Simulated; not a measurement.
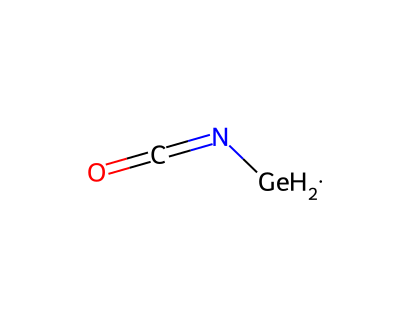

(Drawn from a calculation with the program.)

Charge 0, doublet.

Question: Transcribe the drawing into SMILES.

Answer: O=C=[N][GeH2]

Question: Give the formula, hydrogens included.

Answer: CH2GeNO.

Time and hardware: the PBE0-D4/def2-TZVP relaxation behind this (6 atoms in its input) took 51 s (wall time) on 4 threads of Arm Neoverse V1. The host was shared with other jobs. The program was a development build.
